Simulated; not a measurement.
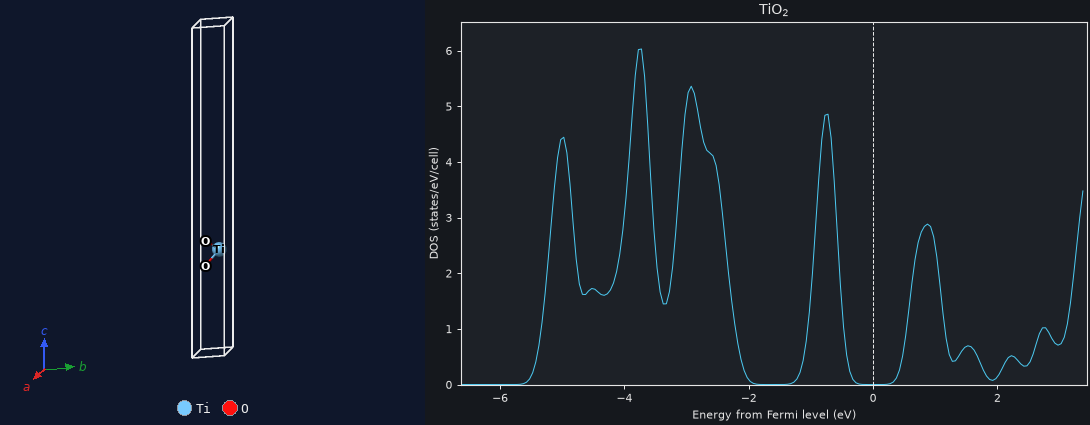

Density of states, beside the structure. Energies are counted from the Fermi level, put mid-gap where there is a gap. The curve is built from the levels of the k mesh with Gaussians 0.3 eV wide, which also blur the band edges.

System: TiO2 (slab), 3 atoms in the cell, 2H monolayer type.

```cif
data_structure
_symmetry_space_group_name_H-M 'P 1'
_symmetry_Int_Tables_number 1
_cell_length_a 2.8634
_cell_length_b 2.8634
_cell_length_c 29.3434
_cell_angle_alpha 90.000
_cell_angle_beta 90.000
_cell_angle_gamma 120.000
_cell_volume 208.36
loop_
_atom_site_label
_atom_site_type_symbol
_atom_site_fract_x
_atom_site_fract_y
_atom_site_fract_z
_atom_site_occupancy
Ti1 Ti 0.33333 0.66667 0.30671 1
O1 O 0.66667 0.33333 0.34476 1
O2 O 0.66667 0.33333 0.26867 1
```

Computed with an electronic-structure code: DFT, PBE, plane waves, PAW, no spin polarisation, 9×9×1 k mesh.

**Is there a gap at the Fermi level, and how wide?**

There is a gap; over the k points computed it is 1.25 eV (indirect; the smallest direct gap is 1.37 eV).

The atoms aren't at rest in this cell (largest force 0.4 eV/Å), so the relaxed material can differ.

Run time: the PBE single point behind this (3 atoms in its input) took 1.5 s of wall time on 4 threads of Arm Neoverse V1, with a peak memory of 0.41 GiB. The command was `dft run input.yaml --threads 4 --pin off --max-ram 4608MiB --backend cpu --events-out ev --progress --plain --runs-dir out`. The host was shared with other jobs. The program was a development build.
